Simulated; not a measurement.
## Electronic structure of H4N2Si···H2O in real space

Input file:

```
crystal:
  periodic: [false, false, false]
  atoms:
    - {symbol: Si, position_ang: [0.650278, 1.620408, -0.532235]}
    - {symbol: O, position_ang: [-0.722291, -1.800555, 0.072692]}
    - {symbol: H, position_ang: [-0.927213, -1.006562, -0.438941]}
    - {symbol: N, position_ang: [1.568987, 0.349836, 0.147694]}
    - {symbol: N, position_ang: [-0.921416, 1.163032, 0.038906]}
    - {symbol: H, position_ang: [-0.600689, -2.502505, -0.569749]}
    - {symbol: H, position_ang: [2.565904, 0.308255, 0.016766]}
    - {symbol: H, position_ang: [1.194550, -0.485431, 0.579898]}
    - {symbol: H, position_ang: [-1.707510, 1.756993, -0.172518]}
    - {symbol: H, position_ang: [-1.100600, 0.596630, 0.857589]}
basis:
  gaussian: {orbitals: def2-TZVPP}
hamiltonian: {xc: pbe0, dispersion: d4}
output: {orbitals: {seedname: orbitals}}
```

Run with:

```sh
dft run in.yaml --threads 4 --pin off --events-out ev --progress --plain --max-ram 9574MiB
```

The product side of a reaction path; geometry: PBE0-D4/def2-TZVP.

All numbers below come from RKS PBE0-D4/def2-TZVPP.

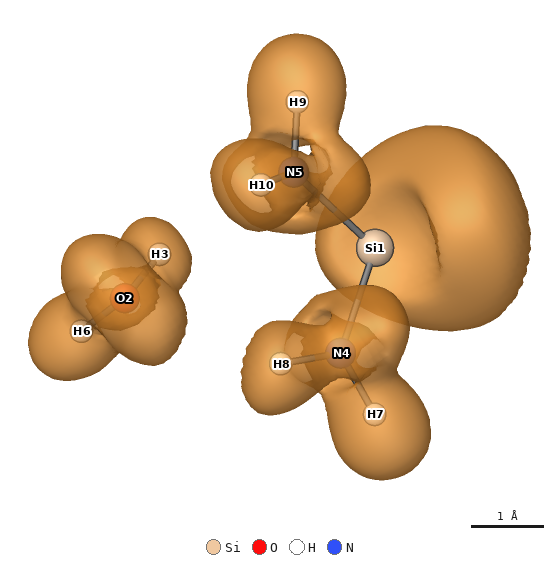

Figure 1. Isosurface of the electron localisation function at 0.75 (orange), seen at a tilt. Only the valence region is drawn (cores and ρ < 0.01 e/Å³ removed).

Q: Identify the bonds, lone pairs and shells in this picture.

A: The surface consists of one lobe on Si, pointing away from the bonds (lone pairs), two joined regions spread over several atoms (H, N), in which their bonds and any lone pairs are merged and one joined region spread over several atoms (H, O), in which their bonds and any lone pairs are merged. Profiles from the grid: N5···H3 (2.22 Å): the ELF dips to about 0.05 between them: by its geometry a hydrogen bond between the two molecules, with no shared pair. Si–N (1.71 Å): the ELF peaks at about 0.90 between the atoms, as expected for a polar covalent bond.

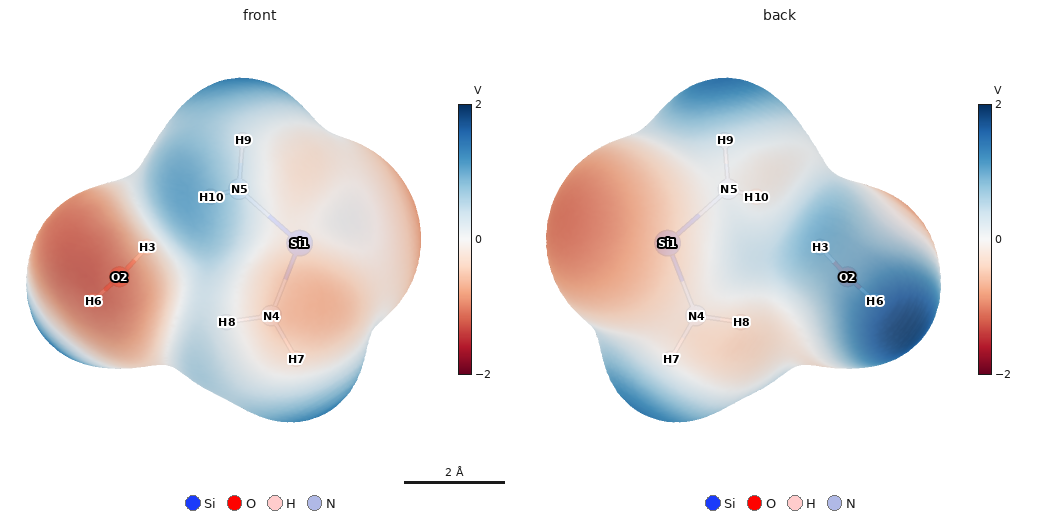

Figure 2. The molecular electrostatic potential painted on the density surface at 0.001 e/bohr³, seen from the front and from behind; the colour scale runs from red (negative) to blue (positive).

Q: Which sites attract a positive test charge, and which a negative one?

A: A positive charge is drawn to the negative regions and a negative charge to the positive ones. The most negative region (about −1.2 V) lies over O2, the most positive (about +1.8 V) over H6. O2 is a likely acceptor of a hydrogen bond.

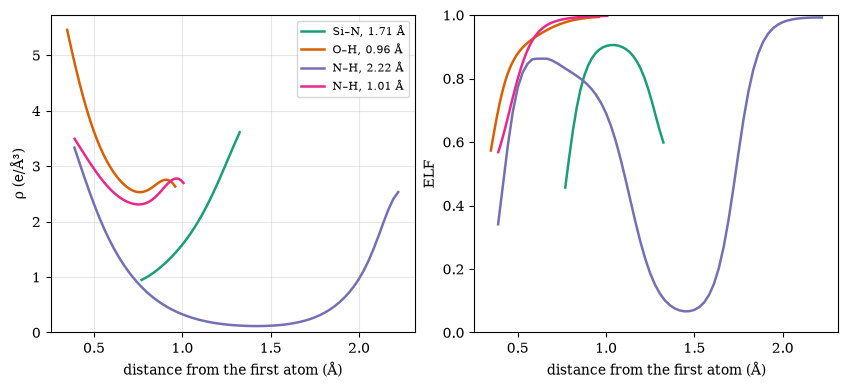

Figure 3. Electron density and electron localisation function along straight lines between neighbouring atoms. The curves leave out the atomic cores.

Q: Compare the contacts.

A: Si–N (1.71 Å): ρ is about 1.1 e/Å³ halfway; the ELF peaks at about 0.90 between the atoms: a shared but strongly polarised pair.
O–H (0.96 Å): the density is about 3.8 e/Å³ at the midpoint; the ELF climbs to about 1 towards the hydrogen, as it does in any bond to H (a covalent bond by its length).
N5···H3 (2.22 Å): the density falls to about 0.12 e/Å³ on the way; the ELF dips to about 0.05 between them: a closed-shell contact with the geometry of a hydrogen bond.
N–H (1.01 Å): ρ is about 2.9 e/Å³ halfway; the ELF climbs to about 1 towards the hydrogen; a covalent bond by its length.

Time and hardware: the PBE0-D4/def2-TZVPP run behind this (10 atoms in its input) took 1.5 s on 4 threads of Arm Neoverse V2. The host was shared, so the time is rough. The program was a development build.
